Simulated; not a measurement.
# Band structure of H-GeGe-H chair 5 layers in an electric field

H-GeGe-H chair 5 layers, a = 4.049 Å in the plane. Computed with PBE (a plane-wave cutoff of 420 eV and 12 × 12 × 1 k-points). The field stands at right angles to the layer. Each panel has its zero at its own valence-band top.

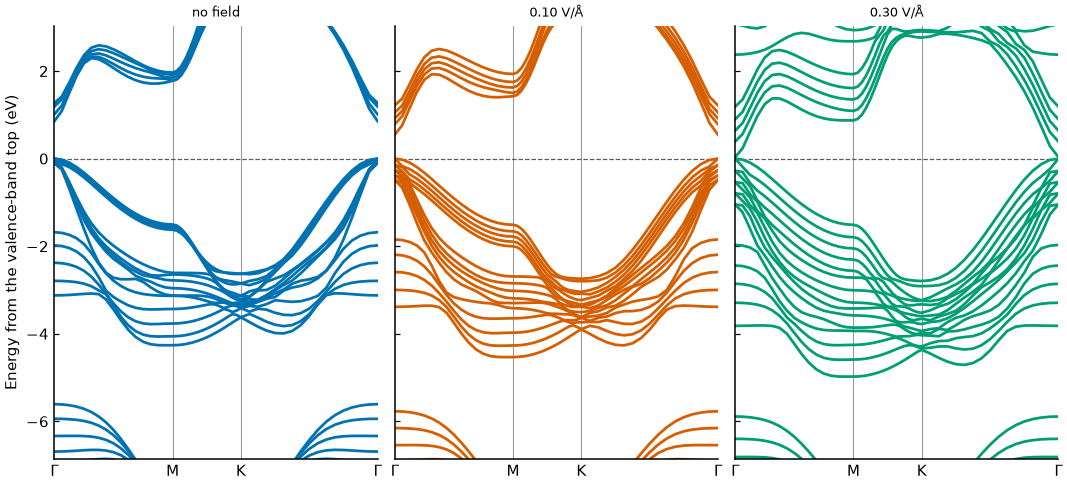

| field | gap on the path (eV) | smallest vertical gap (eV) | valence top | conduction bottom |
| --- | --- | --- | --- | --- |
| no field | 0.85 | 0.85 | Γ | Γ |
| 0.10 V/Å | 0.54 | 0.54 | Γ | Γ |
| 0.30 V/Å | 0.03 | 0.03 | Γ | Γ |

The gap on this path is largest with no field, 0.85 eV, and smallest with 0.30 V/Å, 0.03 eV. Gaps from PBE tend to fall short of measured ones, often by a third or more. The run leaves out spin–orbit coupling, which splits some of these bands by up to a few tenths of an eV.

Measured cost of the runs behind these results (PBE-D3(BJ), GeH, 20 atoms, k-mesh 12×12×1, cutoff 420 eV), all on 4 threads of Arm Neoverse V1, shared host:

| run | runs | wall time |
| --- | --- | --- |
| SCF, bands and DOS | 1 | 94 s |
| SCF and bands | 2 | 1.7 to 1.9 min each |
